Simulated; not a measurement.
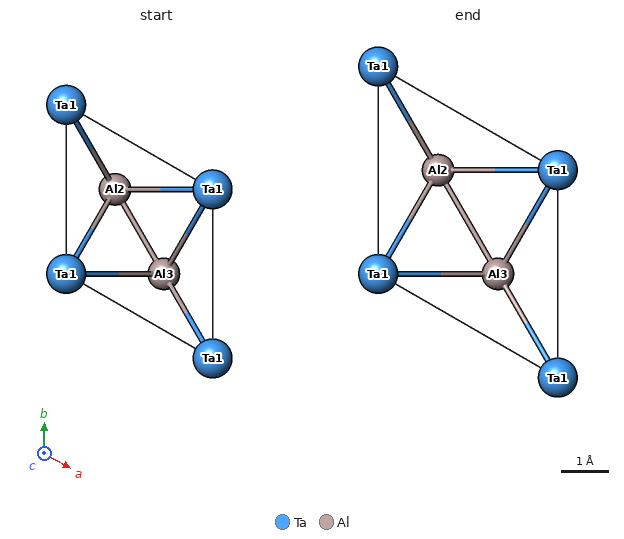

The structure of crystalline TaAl2 (a generated structure, set up in P6/mmm) (coarse preliminary run) before (left) and after (right) a relaxation, at one scale.

A ball-and-stick model of the cell of the calculation, seen along the c axis.

Method: DFT PBE, scalar-relativistic, plane waves, PAW. Settings: plane-wave cutoff 420 eV; k-point mesh 6 × 6 × 4; occupations gaussian; smearing width 0.1 eV; no spin polarisation; cell and atoms relaxed; force threshold 0.04 eV/Å; at most 70 steps.

Describe what moved and what it gained.

No atom moves by more than 0.005 Å relative to the cell. Cell: a = b 3.629 → 4.451 Å (+22.7 %), c 3.943 → 2.839 Å (−28.0 %). Volume +8.3 %. Some distances before and after: Ta1–Ta1 3.943 → 2.839 Å, Al2–Al2 3.943 → 2.839 Å, Al2–Al3 2.095 → 2.570 Å, Ta1–Al2 2.877 → 2.936 Å. The space group stays P6/mmm (No. 191). The energy falls by 1156 meV per atom in 10 accepted moves (12 points after the start). All forces vanish by symmetry, so only the cell relaxes. The pressure goes from 31.19 to 0.07 GPa. The SCF was repeated twice at an unchanged geometry on a basis and grid sized afresh for the cell, which shifted the energy by 19.2 meV per atom at most.

Limits of the set-up: the k-point mesh may be coarse for a cell with partly filled bands.

The PBE cell relaxation behind this (3 atoms in its input) needed 22 s of wall time on one thread of Intel Xeon Platinum 8375C (Ice Lake), with a peak memory of 0.33 GiB. Command: `dft run input.yaml --threads 1 --pin off --max-ram 2560MiB --backend cpu --events-out ev --progress --plain --runs-dir out`. The host was shared, and the program was a development build.
